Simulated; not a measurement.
TmSI

```
I S Tm
1.0
     4.46176    0.00000    0.00000
    -2.23088    3.86401    0.00000
     0.00000    0.00001   32.12668
I S Tm
6 6 6
Direct
  0.00000 0.00000 0.11590
  0.66667 0.33333 0.44923
  0.33333 0.66667 0.78257
  0.66667 0.33333 0.21743
  0.33333 0.66667 0.55077
  0.00000 0.00000 0.88410
  0.00000 0.00000 0.30170
  0.66667 0.33333 0.63503
  0.33333 0.66667 0.96837
  0.66667 0.33333 0.03163
  0.33333 0.66667 0.36497
  0.00000 0.00000 0.69830
  0.33333 0.66667 0.05517
  0.00000 0.00000 0.38850
  0.66667 0.33333 0.72183
  0.33333 0.66667 0.27817
  0.00000 0.00000 0.61150
  0.66667 0.33333 0.94483
```

Space group R-3m; built by placing these elements on a known structure type; the SCF solution may not be the lowest one; Hubbard U of 2.8 eV on Tm f only; site moments Tm: +1.7 μB (×3) and −1.7 μB (×3) in one cell of 18 atoms (antiferromagnetic in this solution, which needn't be the ground state, with some nearest magnetic neighbours parallel and some opposed); spin-polarised.

These are results of an electronic-structure code, DFT, PAW plane waves, PBE+U, not measurements.

**What will maps of the electron localisation function show?**

Tm–S (2.79 Å): the ELF peaks at about 0.90 in the valence shell of S, 0.9 Å from its nucleus, and is about 0.30 at the midpoint.

**Which way does charge flow, and how much by Bader's partition?**

Electrons move from Tm towards I and S. Bader charges: I −0.60, S −1.17 and Tm +1.78 e.

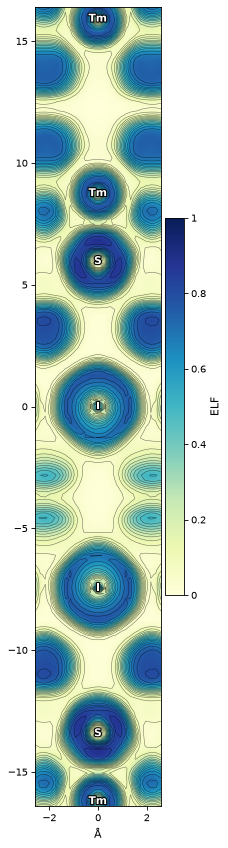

Computed electron localisation function on the (100) plane of the conventional cell. 

Time and hardware: the run behind this (6 atoms in its input) took 7.9 min on one thread (processor not recorded). The program was a development build.
